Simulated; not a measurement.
# C8H8O2RuS (Ru(C5H4Me)(CO)2(SH)): what the fields show

```yaml
atoms:
  - { symbol: Ru, position_ang: [0.5080, 0.2978, -0.7688] }
  - { symbol: C, position_ang: [-0.6811, -0.4130, 1.1121] }
  - { symbol: C, position_ang: [-2.1470, -0.7048, 1.1700] }
  - { symbol: C, position_ang: [0.3612, -1.3564, 0.8007] }
  - { symbol: C, position_ang: [1.6303, -0.6773, 0.9068] }
  - { symbol: C, position_ang: [1.3743, 0.6872, 1.2622] }
  - { symbol: C, position_ang: [-0.0568, 0.8494, 1.3849] }
  - { symbol: H, position_ang: [-2.7464, 0.2103, 1.0073] }
  - { symbol: H, position_ang: [-2.4079, -1.1168, 2.1675] }
  - { symbol: H, position_ang: [-2.4409, -1.4492, 0.4053] }
  - { symbol: H, position_ang: [0.2089, -2.4132, 0.5513] }
  - { symbol: H, position_ang: [2.6183, -1.1311, 0.7617] }
  - { symbol: H, position_ang: [2.1301, 1.4605, 1.4445] }
  - { symbol: H, position_ang: [-0.5829, 1.7731, 1.6544] }
  - { symbol: C, position_ang: [1.3997, -0.5207, -2.1737] }
  - { symbol: O, position_ang: [1.9744, -1.0593, -3.0310] }
  - { symbol: C, position_ang: [0.7580, 1.9759, -1.5228] }
  - { symbol: O, position_ang: [0.9170, 3.0436, -1.9584] }
  - { symbol: S, position_ang: [-1.5856, 0.0682, -1.9613] }
  - { symbol: H, position_ang: [-1.2315, 0.4758, -3.2128] }
```

Geometry: PBE-D4/def2-SVP; core potentials replace the inner electrons of Ru.

Level of theory: RKS PBE0-D4/def2-TZVP.

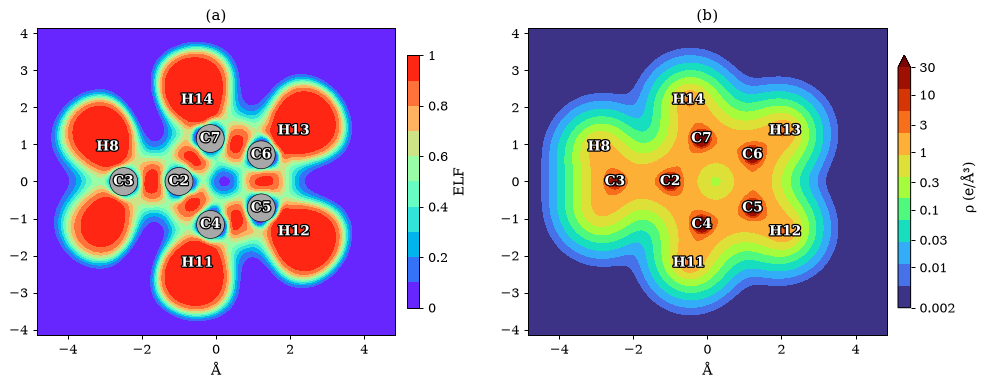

Figure 1. (a) ELF; (b) electron density on the plane of atoms C5, C6 and H13. Grey discs cover the atomic cores in the ELF map.

What does the map show?

Answer. The section cuts through C and H sites. C–C (1.43 Å): ρ at the midpoint is about 2 e/Å³; the ELF peaks at about 0.95 between the atoms (a covalent bond). C–H (1.10 Å): the density is about 2 e/Å³ at the midpoint; the ELF climbs to about 1 towards the hydrogen, as it does in any bond to H (an ordinary covalent bond to hydrogen). C–C (1.50 Å): ρ is about 1.7 e/Å³ halfway; the ELF peaks at about 1 between the atoms (localised, covalent bonding).

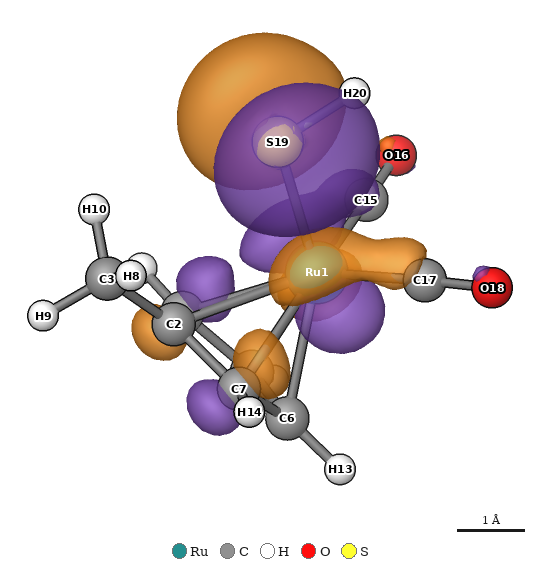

Figure 2. One frontier orbital at ±0.1 Å⁻³ᐟ² (orange and purple are the two phases), seen at a tilt.

Which orbital is it: HOMO or LUMO?

Answer. The HOMO, at −5.71 eV. Its weight (Hirshfeld) is mainly on S19 (about 65 %) and Ru1 (about 20 %).

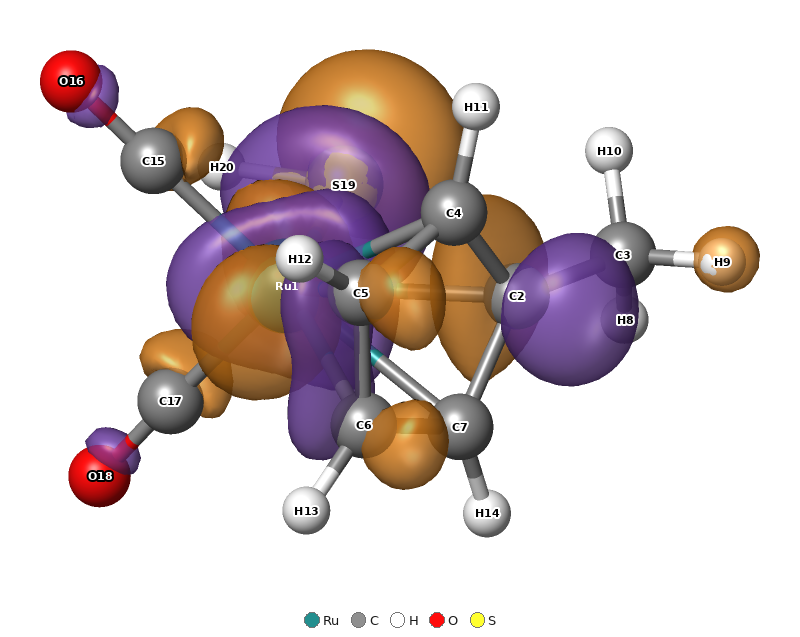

Figure 3. One frontier orbital at ±0.1 Å⁻³ᐟ² (orange and purple are the two phases), seen at an oblique angle.

Which orbital is it: HOMO or LUMO?

Answer. The LUMO, at −1.32 eV. It lies mainly on Ru1 (about 40 %), S19 (about 25 %) and C2 (about 10 %).

Timing: the PBE0-D4/def2-TZVP single point behind this (20 atoms in its input) needed 4.5 s of wall time on one NVIDIA H100 GPU, with 2 threads of AMD EPYC 7R13. Launch command: `dft run in.yaml --threads 2 --pin off --events-out ev --progress --plain --max-ram 32768MiB --backend cuda --devices 0, --max-vram 18GiB`. The host and GPU were shared with other jobs. The program was a development build.
